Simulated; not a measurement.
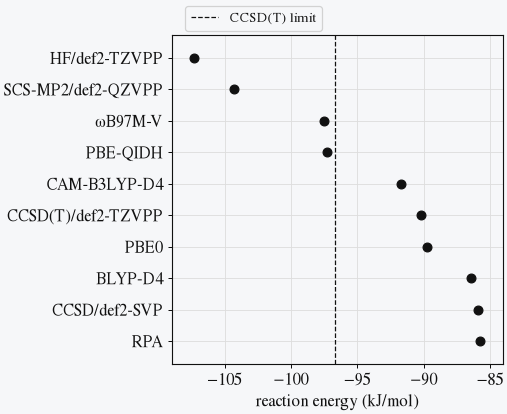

Electronic reaction energy of Si₃H₇OF (O[SiH](F)[SiH2][SiH3]) + HI (I) → SiH₂OIF (O[SiH](F)I) + Si₂H₆ ([SiH3][SiH3]) (SMILES in brackets) at several levels (functionals in def2-TZVPP unless a basis is named), isolated molecules at PBE0-D4 triple-zeta geometries, minima by their frequencies, no zero-point or thermal terms. The line is frozen-core CCSD(T) at the basis limit (MP2 extrapolated from triple and quadruple zeta, plus CCSD(T) less MP2 in a smaller set). PBE-QIDH and RPA hold a correlation term that converges slowly with the basis, so part of the distance to the limit is basis error. No dispersion term is added to PBE-QIDH and PBE0. The distance of SCS-MP2/def2-QZVPP, CCSD(T)/def2-TZVPP and CCSD/def2-SVP to the limit includes basis error. Core potentials past Kr. The limit lies 6.4 kJ/mol from CCSD(T)/def2-TZVPP, so the line itself is uncertain by a part of that.

What do zero-point energy and temperature add?

Zero-point change 6.0 kJ/mol; at 298.15 K and 1 bar the CCSD(T) limit plus thermal terms gives an enthalpy of reaction of −93.8 and a free energy of −91.8 kJ/mol (harmonic PBE0-D4 modes, ideal gas).

Give the values.

| level | kJ/mol | less CCSD(T) limit |
| --- | --- | --- |
| HF/def2-TZVPP | −107.3 | −10.6 |
| SCS-MP2/def2-QZVPP | −104.3 | −7.6 |
| ωB97M-V | −97.5 | −0.8 |
| PBE-QIDH | −97.3 | −0.7 |
| CAM-B3LYP-D4 | −91.7 | 4.9 |
| CCSD(T)/def2-TZVPP | −90.2 | 6.4 |
| PBE0 | −89.7 | 6.9 |
| BLYP-D4 | −86.5 | 10.2 |
| CCSD/def2-SVP | −85.9 | 10.7 |
| RPA | −85.8 | 10.9 |
| CCSD(T) limit | −96.7 | 0.0 |

Note: outer-core shells are correlated without core-valence functions, which makes the correlated values less sure; spin-orbit coupling is left out, and with I it can shift these values; one conformer of each flexible molecule.
